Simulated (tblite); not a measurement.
Geometry relaxation, with input and output: BSiNH₃Cl

- system: BSiNH₃Cl
- method: GFN1-xTB, R-SCC (tblite 0.8.0)

The geometry comes from this level: GFN2-xTB.

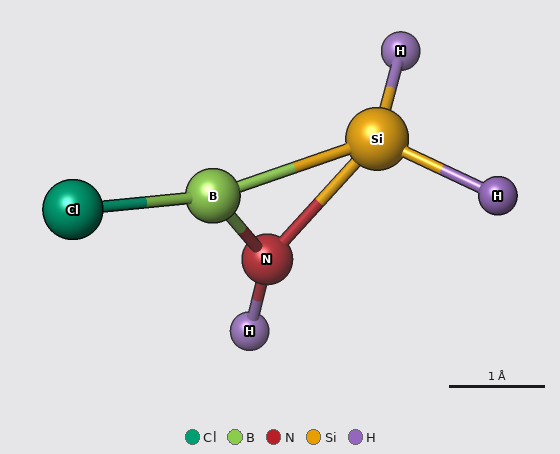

**Figure 1.** The starting structure (ball-and-stick view, seen at a tilt). Bond lengths as drawn: B–Cl 1.71 Å, B–N 1.38 Å, B–Si 1.91 Å, H–N 1.01 Å, H–Si 1.46 Å and N–Si 1.79 Å.

Summary:

| quantity | value |
| --- | --- |
| outcome | converged |
| total energy | −12.371431 hartree |
| basis functions | 32 |
| largest force | 0.001 eV/Å |
| HOMO | −10.86 eV |
| LUMO | −7.01 eV |
| dipole moment | 2.30 D |
| hardware | 1 thread of Intel Xeon @ 2.70GHz, 189 GiB of memory available, shared host |
| wall time | 1.1 s |
| peak memory | 0.084 GiB |

Input file (script.py):
```python
import json
import numpy as np
from tblite.interface import Calculator
from tblite.interface import symbols_to_numbers
from scipy.optimize import minimize

symbols = list(map(str, np.loadtxt("geom.xyz", skiprows=2, usecols=0, dtype=str, ndmin=1)))
numbers = np.array(symbols_to_numbers(symbols))
positions = np.loadtxt("geom.xyz", skiprows=2, usecols=(1, 2, 3), ndmin=2) / 0.52917721

tb = Calculator("GFN1-xTB", numbers, positions, charge=0, uhf=0)
tb.set("verbosity", 0)
tb.set("accuracy", 0.01)
last, frames, energies, grads = [None], [], [], []

def fun(x):
    tb.update(x.reshape(-1, 3))
    last[0] = tb.singlepoint(last[0])
    return float(last[0].get('energy')), last[0].get('gradient').ravel()

def show(x):
    e, g = fun(x)
    frames.append(x.reshape(-1, 3).tolist())
    energies.append(e)
    grads.append(g.reshape(-1, 3).tolist())
    print(f"{len(energies) - 1:4d} {e:16.9f} {np.abs(g).max():12.3e} {np.linalg.norm(g):12.3e}")

print("step      energy/Eh       max grad     grad norm")
show(positions.ravel())
opt = minimize(fun, positions.ravel(), jac=True, method="BFGS", callback=show, options={"gtol": 3e-05, "maxiter": 500})
print("converged:", opt.success, "-", opt.message)
fun(opt.x)
wfn = last[0]
final = opt.x.reshape(-1, 3)
print("final geometry (angstrom)")
for s, p in zip(symbols, final * 0.529177210903):
    print(f"{s:<2} {p[0]:12.6f} {p[1]:12.6f} {p[2]:12.6f}")
print(f"Total energy: {wfn.get('energy') * 627.5095:.8f} kcal/mol")
eps = np.atleast_2d(wfn.get("orbital-energies")) * 27.211386
occ = np.atleast_2d(wfn.get("orbital-occupations"))
filled = occ.sum(axis=0) if eps.shape[0] == 1 else occ[0]
homo = np.nonzero(filled > 0.5)[0].max()
print("  MO   occupation   energy/eV")
for i in range(max(0, homo - 4), min(eps.shape[1], homo + 5)):
    print(f"{i + 1:4d} {filled[i]:10.4f} {eps[0, i]:12.4f}")
mu = wfn.get("dipole") * 2.541746
print(f"dipole: {np.linalg.norm(mu):.4f} D, components " + " ".join(f"{c:.4f}" for c in mu))
q = wfn.get("charges")
print("Charges:", " ".join(f"{s}{i + 1}={c:+.4f}" for i, (s, c) in enumerate(zip(symbols, q))))
out = {k: np.asarray(wfn.get(k)).tolist() for k in ("energy", "gradient", "charges", "dipole", "orbital-energies", "orbital-occupations")}
out.update(symbols=symbols, positions=(positions * 0.529177210903).tolist(), final=final.tolist(), frames=frames, step_energies=energies, grads=grads, success=bool(opt.success))
json.dump(out, open("results.json", "w"))
```

File geom.xyz:
```
7

Cl    -0.210280    -2.302070     1.543490
B     -0.102360    -0.841570     0.664450
N      0.199270    -0.519870    -0.643280
Si    -0.127920     1.017530     0.207270
H      0.449460    -0.954130    -1.516690
H     -1.254290     1.711580    -0.416480
H      1.046120     1.888530     0.161230
```

Launch command:
```bash
python script.py
```

Log:
```
step      energy/Eh       max grad     grad norm
   0    -12.363573235    4.642e-02    6.783e-02
   1    -12.366627277    2.021e-02    3.761e-02
   2    -12.368540729    9.153e-03    1.742e-02
   3    -12.369010700    7.349e-03    1.244e-02
   4    -12.369237150    5.689e-03    1.282e-02
   5    -12.369615478    7.439e-03    1.393e-02
   6    -12.370195656    8.843e-03    1.540e-02
   7    -12.370743814    6.844e-03    1.424e-02
   8    -12.371020460    6.526e-03    1.054e-02
   9    -12.371183503    5.055e-03    7.381e-03
  10    -12.371270991    3.303e-03    5.563e-03
  11    -12.371321661    1.970e-03    4.438e-03
  12    -12.371352410    2.042e-03    3.857e-03
  13    -12.371379120    2.412e-03    3.509e-03
  14    -12.371401590    1.953e-03    2.937e-03
  15    -12.371414901    1.090e-03    1.867e-03
  16    -12.371419177    5.686e-04    1.097e-03
  17    -12.371420753    5.485e-04    8.972e-04
  18    -12.371422393    4.857e-04    9.665e-04
  19    -12.371424531    7.183e-04    1.174e-03
  20    -12.371427154    8.137e-04    1.263e-03
  21    -12.371429504    5.440e-04    9.986e-04
  22    -12.371430715    2.570e-04    5.104e-04
  23    -12.371431026    9.785e-05    2.162e-04
  24    -12.371431087    6.736e-05    1.573e-04
  25    -12.371431127    7.057e-05    1.597e-04
  26    -12.371431192    1.067e-04    1.883e-04
  27    -12.371431288    1.169e-04    2.137e-04
  28    -12.371431370    8.919e-05    1.721e-04
  29    -12.371431406    5.040e-05    9.509e-05
  30    -12.371431418    3.077e-05    6.067e-05
  31    -12.371431423    2.493e-05    5.222e-05
converged: True - Optimization terminated successfully.
final geometry (angstrom)
Cl    -0.186096    -2.354664     1.460875
B     -0.121002    -0.767627     0.717266
N      0.210426    -0.494492    -0.693250
Si    -0.106354     1.037222     0.111062
H      0.445777    -1.118898    -1.446537
H     -1.268900     1.762350    -0.361624
H      1.026150     1.936110     0.212197
Total energy: -7763.19074671 kcal/mol
  MO   occupation   energy/eV
   7     2.0000     -13.1343
   8     2.0000     -12.8314
   9     2.0000     -12.3095
  10     2.0000     -11.8441
  11     2.0000     -10.8564
  12     0.0000      -7.0083
  13     0.0000      -6.3020
  14     0.0000      -4.4293
  15     0.0000      -3.9476
dipole: 2.3019 D, components 0.2509 1.7065 -1.5244
Charges: Cl1=-0.2064 B2=+0.2787 N3=-0.4358 Si4=+0.2622 H5=+0.2193 H6=-0.0590 H7=-0.0590
```

Trajectory as extended XYZ (Å, eV, eV/Å), 15 of the 32 frames kept, from step=0 to step=31:
```
7
Properties=species:S:1:pos:R:3:forces:R:3 step=0 energy=-336.42997
Cl   -0.2103   -2.3021    1.5435   -0.0331  -1.1592   0.4835
B    -0.1024   -0.8416    0.6644   -0.4560   0.6905   1.6250
N     0.1993   -0.5199   -0.6433    0.5269   0.9402  -2.3870
Si   -0.1279    1.0175    0.2073    0.0228   0.1094  -0.1525
H     0.4495   -0.9541   -1.5167   -0.0124  -0.4851   0.1984
H    -1.2543    1.7116   -0.4165    0.1412  -0.0333   0.1596
H     1.0461    1.8885    0.1612   -0.1894  -0.0625   0.0730
7
Properties=species:S:1:pos:R:3:forces:R:3 step=2 energy=-336.56514
Cl   -0.2109   -2.3324    1.5550    0.0372  -0.2588  -0.0728
B    -0.1118   -0.8202    0.6959   -0.0450   0.2048   0.1235
N     0.2066   -0.4895   -0.6815   -0.0548   0.3533   0.1228
Si   -0.1260    1.0175    0.1988    0.1020   0.1077  -0.4492
H     0.4520   -0.9736   -1.5211    0.0525  -0.4707  -0.0648
H    -1.2508    1.7111   -0.4112    0.0225   0.0403   0.1887
H     1.0407    1.8872    0.1641   -0.1143   0.0234   0.1519
7
Properties=species:S:1:pos:R:3:forces:R:3 step=4 energy=-336.58409
Cl   -0.2095   -2.3471    1.5539    0.0593   0.1028  -0.2714
B    -0.1156   -0.8086    0.7080    0.0133   0.0275  -0.0569
N     0.2076   -0.4741   -0.6895    0.0047  -0.2543   0.0644
Si   -0.1221    1.0213    0.1815    0.0682   0.0574  -0.2925
H     0.4535   -0.9928   -1.5209   -0.0551  -0.1636   0.2758
H    -1.2498    1.7129   -0.4034   -0.0914   0.1148   0.1298
H     1.0360    1.8884    0.1704    0.0010   0.1154   0.1508
7
Properties=species:S:1:pos:R:3:forces:R:3 step=7 energy=-336.62509
Cl   -0.1971   -2.3595    1.5074    0.0405   0.2721  -0.2460
B    -0.1214   -0.7780    0.7231    0.0061   0.0611  -0.0430
N     0.2095   -0.4825   -0.6930    0.0420  -0.3519  -0.0655
Si   -0.1042    1.0338    0.1047   -0.0628  -0.2016   0.3003
H     0.4490   -1.0615   -1.4810   -0.0102  -0.1120   0.0825
H    -1.2645    1.7366   -0.3682   -0.1674   0.1538  -0.0529
H     1.0287    1.9111    0.2069    0.1519   0.1785   0.0246
7
Properties=species:S:1:pos:R:3:forces:R:3 step=9 energy=-336.63705
Cl   -0.1913   -2.3513    1.4812    0.0108   0.0531  -0.0595
B    -0.1221   -0.7679    0.7233   -0.0062   0.0344   0.0114
N     0.2104   -0.4989   -0.6910    0.0112   0.0483  -0.0651
Si   -0.1005    1.0328    0.0894   -0.0655  -0.0053   0.2599
H     0.4473   -1.0898   -1.4650    0.0358  -0.2117  -0.0724
H    -1.2750    1.7500   -0.3579   -0.0018   0.0395  -0.0383
H     1.0312    1.9250    0.2201    0.0157   0.0416  -0.0360
7
Properties=species:S:1:pos:R:3:forces:R:3 step=11 energy=-336.64081
Cl   -0.1902   -2.3461    1.4751    0.0006  -0.0532   0.0135
B    -0.1220   -0.7664    0.7221    0.0157  -0.0292  -0.0574
N     0.2110   -0.5011   -0.6933    0.0001   0.1005  -0.0353
Si   -0.1035    1.0318    0.1013   -0.0189   0.1013   0.0497
H     0.4484   -1.1005   -1.4655   -0.0047  -0.0931   0.0532
H    -1.2767    1.7535   -0.3593    0.0648  -0.0083   0.0043
H     1.0329    1.9287    0.2195   -0.0576  -0.0181  -0.0280
7
Properties=species:S:1:pos:R:3:forces:R:3 step=13 energy=-336.64238
Cl   -0.1893   -2.3470    1.4721    0.0023  -0.0222  -0.0024
B    -0.1215   -0.7656    0.7197    0.0259  -0.0355  -0.0963
N     0.2116   -0.4975   -0.6969   -0.0046   0.0179   0.0102
Si   -0.1052    1.0353    0.1072    0.0057   0.0048  -0.0224
H     0.4484   -1.1111   -1.4621   -0.0318   0.0277   0.1240
H    -1.2750    1.7555   -0.3589    0.0358   0.0064   0.0028
H     1.0310    1.9303    0.2188   -0.0333   0.0009  -0.0160
7
Properties=species:S:1:pos:R:3:forces:R:3 step=16 energy=-336.64347
Cl   -0.1880   -2.3484    1.4672    0.0045  -0.0086  -0.0156
B    -0.1197   -0.7665    0.7128   -0.0054  -0.0106   0.0219
N     0.2115   -0.4947   -0.6979   -0.0019   0.0009   0.0072
Si   -0.1057    1.0376    0.1084    0.0010  -0.0292   0.0033
H     0.4466   -1.1197   -1.4512   -0.0029   0.0122   0.0109
H    -1.2725    1.7586   -0.3577    0.0028   0.0176  -0.0131
H     1.0278    1.9330    0.2183    0.0019   0.0177  -0.0147
7
Properties=species:S:1:pos:R:3:forces:R:3 step=18 energy=-336.64355
Cl   -0.1878   -2.3488    1.4664    0.0037  -0.0223  -0.0083
B    -0.1198   -0.7673    0.7132   -0.0068  -0.0006   0.0250
N     0.2114   -0.4946   -0.6972   -0.0022  -0.0011   0.0092
Si   -0.1057    1.0365    0.1086   -0.0029   0.0186   0.0068
H     0.4463   -1.1191   -1.4502    0.0041  -0.0060  -0.0119
H    -1.2721    1.7595   -0.3583    0.0127   0.0067  -0.0071
H     1.0277    1.9338    0.2175   -0.0086   0.0048  -0.0137
7
Properties=species:S:1:pos:R:3:forces:R:3 step=20 energy=-336.64368
Cl   -0.1871   -2.3514    1.4645    0.0022  -0.0234  -0.0024
B    -0.1204   -0.7683    0.7153   -0.0010   0.0180  -0.0025
N     0.2110   -0.4943   -0.6959   -0.0040  -0.0164   0.0215
Si   -0.1059    1.0358    0.1098   -0.0035   0.0418   0.0040
H     0.4461   -1.1188   -1.4487    0.0046  -0.0070  -0.0144
H    -1.2704    1.7615   -0.3599    0.0146  -0.0051   0.0008
H     1.0267    1.9356    0.2150   -0.0130  -0.0080  -0.0070
7
Properties=species:S:1:pos:R:3:forces:R:3 step=22 energy=-336.64378
Cl   -0.1863   -2.3545    1.4623    0.0007  -0.0027  -0.0031
B    -0.1209   -0.7685    0.7169    0.0019   0.0126  -0.0110
N     0.2106   -0.4947   -0.6941   -0.0024  -0.0084   0.0132
Si   -0.1062    1.0365    0.1108   -0.0006   0.0077   0.0004
H     0.4459   -1.1192   -1.4474    0.0000   0.0023   0.0005
H    -1.2685    1.7632   -0.3611    0.0013  -0.0054   0.0006
H     1.0254    1.9371    0.2127   -0.0009  -0.0061  -0.0006
7
Properties=species:S:1:pos:R:3:forces:R:3 step=24 energy=-336.64379
Cl   -0.1863   -2.3545    1.4621    0.0005   0.0015  -0.0035
B    -0.1208   -0.7682    0.7167   -0.0003   0.0017   0.0013
N     0.2105   -0.4951   -0.6937   -0.0002   0.0023   0.0009
Si   -0.1062    1.0369    0.1108   -0.0002  -0.0013   0.0005
H     0.4459   -1.1191   -1.4474   -0.0006   0.0013   0.0029
H    -1.2685    1.7631   -0.3611   -0.0019  -0.0027  -0.0013
H     1.0254    1.9369    0.2127    0.0027  -0.0027  -0.0008
7
Properties=species:S:1:pos:R:3:forces:R:3 step=27 energy=-336.64380
Cl   -0.1862   -2.3544    1.4615    0.0001  -0.0016  -0.0006
B    -0.1209   -0.7678    0.7168   -0.0012  -0.0033   0.0060
N     0.2105   -0.4949   -0.6934    0.0009   0.0041  -0.0045
Si   -0.1063    1.0369    0.1109   -0.0004   0.0045   0.0004
H     0.4458   -1.1188   -1.4471    0.0003  -0.0016   0.0004
H    -1.2687    1.7626   -0.3613   -0.0014  -0.0010  -0.0010
H     1.0258    1.9364    0.2125    0.0018  -0.0010  -0.0008
7
Properties=species:S:1:pos:R:3:forces:R:3 step=29 energy=-336.64380
Cl   -0.1861   -2.3546    1.4609   -0.0003  -0.0020   0.0011
B    -0.1210   -0.7676    0.7172   -0.0001  -0.0016   0.0008
N     0.2104   -0.4945   -0.6932    0.0003   0.0006  -0.0011
Si   -0.1064    1.0371    0.1110   -0.0001   0.0026   0.0001
H     0.4458   -1.1188   -1.4466    0.0003  -0.0007  -0.0002
H    -1.2689    1.7623   -0.3616   -0.0017   0.0005  -0.0004
H     1.0261    1.9361    0.2122    0.0016   0.0007  -0.0001
7
Properties=species:S:1:pos:R:3:forces:R:3 step=31 energy=-336.64380
Cl   -0.1861   -2.3547    1.4609   -0.0002  -0.0007   0.0004
B    -0.1210   -0.7676    0.7173    0.0003   0.0002  -0.0013
N     0.2104   -0.4945   -0.6933   -0.0001  -0.0005   0.0009
Si   -0.1064    1.0372    0.1111    0.0000  -0.0002   0.0000
H     0.4458   -1.1189   -1.4465    0.0001   0.0003   0.0002
H    -1.2689    1.7624   -0.3616   -0.0013   0.0004  -0.0002
H     1.0261    1.9361    0.2122    0.0012   0.0006  -0.0001
```

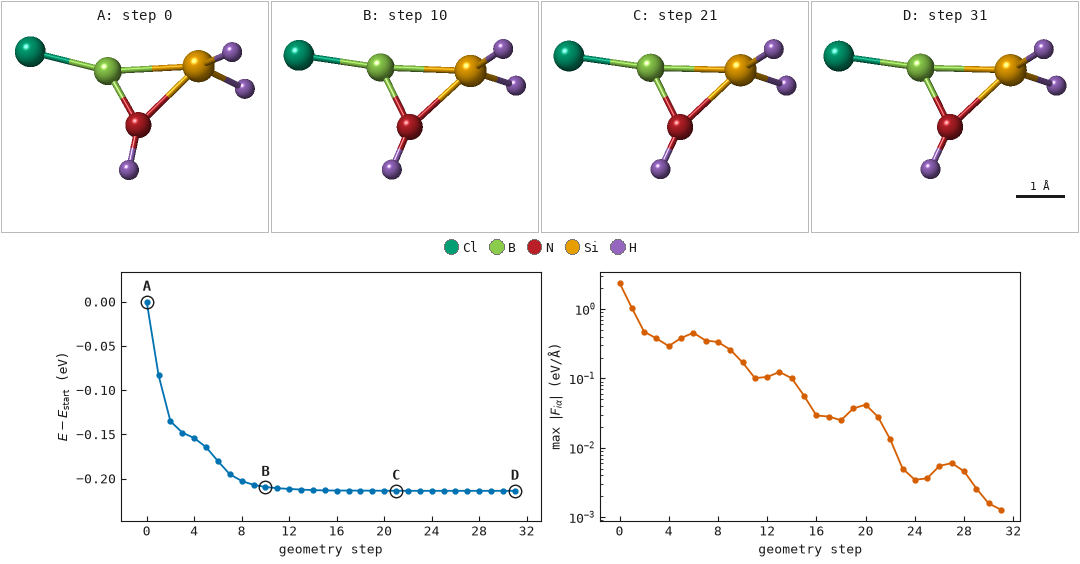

**Figure 2.** Frames of the relaxation (ball-and-stick view, seen at a tilt) above the curves, on which the letters mark them (steps are counted from 0).

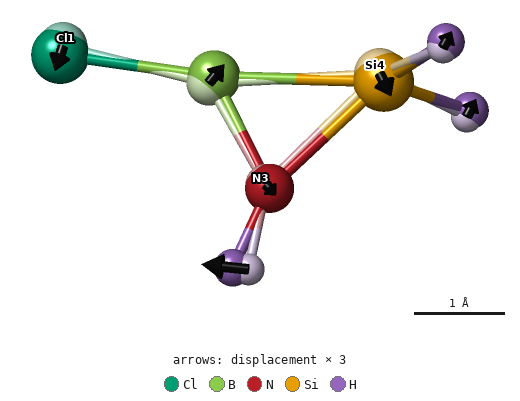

**Figure 3.** Start (faint) and end (solid) with the displacements as black arrows, magnified 3 times (ball-and-stick view, seen at a tilt). The two geometries are laid on each other by the best rigid fit. The atom that moves furthest after the best rigid fit is H5 (0.18 Å). By element the largest moves are H 0.18 Å, Si 0.10 Å, Cl 0.10 Å, B 0.09 Å, N 0.06 Å. Among the contacts that change: B2–N3 1.380 → 1.474 Å, Cl1–B2 1.708 → 1.754 Å, N3–Si4 1.787 → 1.759 Å, Si4–H6 1.463 → 1.449 Å. Among the angles that change: Si4–N3–H5 146.0° → 157.6°, Cl1–B2–Si4 162.2° → 173.2°, B2–N3–H5 140.9° → 130.8°. Over 31 geometry steps the energy falls by 0.214 eV. Largest force component: 2.4 eV/Å at the start, 0.0013 eV/Å at the end. (Atoms are counted from 1 in the order of the input.)

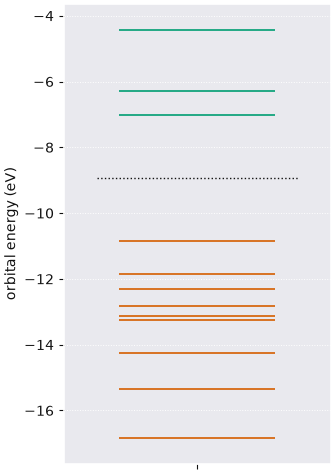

**Figure 4.** Orbital energies near the frontier; the dotted line parts filled from empty levels, and levels within 0.02 eV of each other stand side by side. Highest filled −10.86 eV, lowest empty −7.01 eV, 3.85 eV apart.

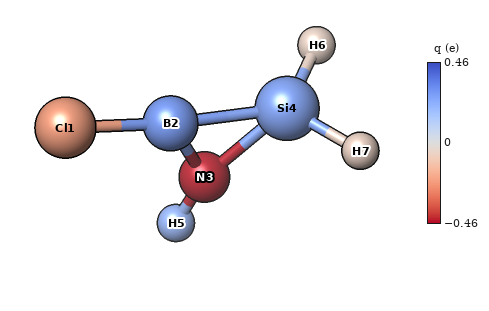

**Figure 5.** Mulliken charges, as the colour of each atom (ball-and-stick view, seen at a tilt; atoms are numbered from 1 in the order of the input). By element: Cl −0.21, B +0.28, N −0.44, Si +0.26 and H −0.06 to +0.22 e.
